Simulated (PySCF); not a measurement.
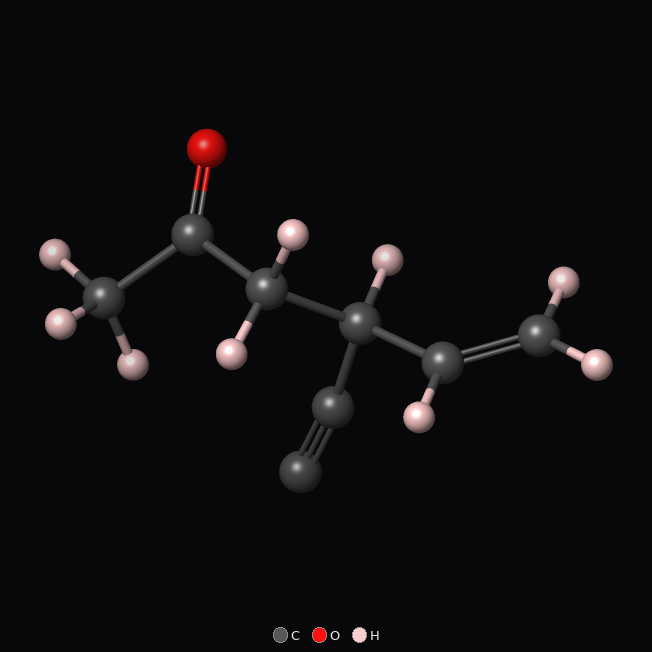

State: neutral, doublet. The computed structure is the end point of a GFN2-xTB optimisation. No frequency run is at hand to confirm it as a minimum. Properties computed with UKS B3LYP, pcH-1 on C H O, non-relativistic (PySCF 2.14.0).

What does the calculation give?

The species is C₈H₉O (`[C]#C[C@H](C=C)CC(C)=O`).
- ⟨S²⟩ of the determinant: 0.761
- isotropic g value: 2.00290

Run time: the PySCF run behind this (18 atoms in its input) needed 4.5 min on one thread of Intel Xeon at 2.5 GHz, with a peak memory of 1.1 GiB. The host was shared with other jobs.
